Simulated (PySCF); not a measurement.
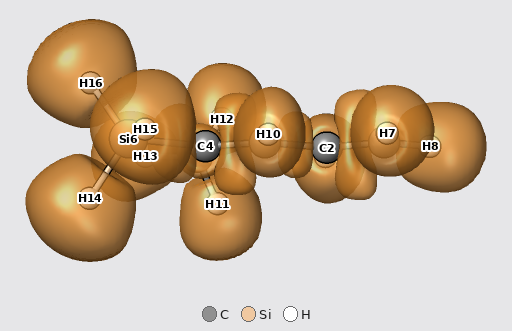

C5H10Si (SMILES C=C/C=C(\C)[SiH3]). Isosurface of the ELF at 0.75 (orange), seen from one side. Only the valence region is drawn (cores and ρ < 0.01 e/Å³ removed).

Geometry: GFN2-xTB.

Theory: PySCF 2.14.0, CAM-B3LYP/def2-SVPD, SCF density, gas phase.

```xyz
16

C     2.9518    0.3780   -0.3843
C     1.7951   -0.1039    0.0639
C     0.5111    0.4117   -0.3475
C    -0.6895   -0.0393    0.0495
C    -0.8260   -1.1932    1.0048
Si   -2.2878    0.7423   -0.5690
H     2.9875    1.1892   -1.0934
H     3.8996   -0.0197   -0.0637
H     1.7959   -0.9204    0.7726
H     0.5530    1.2423   -1.0416
H    -0.3816   -0.9511    1.9706
H    -0.3249   -2.0798    0.6166
H    -1.8727   -1.4404    1.1669
H    -3.0569    1.2271    0.5825
H    -1.9872    1.8487   -1.4766
H    -3.0748   -0.2826   -1.2628
```

> What do the ELF domains correspond to?

The surface consists of four regions between bonded C–C atoms (shared pairs), one region between bonded C–Si atoms (shared pairs) and ten regions around hydrogen nuclei.

Values along some short contacts:
C–C (1.33 Å): the ELF peaks at about 0.95 between the atoms (a short, multiple covalent bond). C–Si (1.88 Å): the ELF peaks at about 1 between the atoms; a shared electron pair.

The TDDFT CAM-B3LYP/def2-SVPD run behind this (16 atoms in its input) took 42 s (wall time) on one thread of Arm Neoverse V2, with a peak memory of 0.93 GiB. The host was shared with other jobs, which can slow a run.
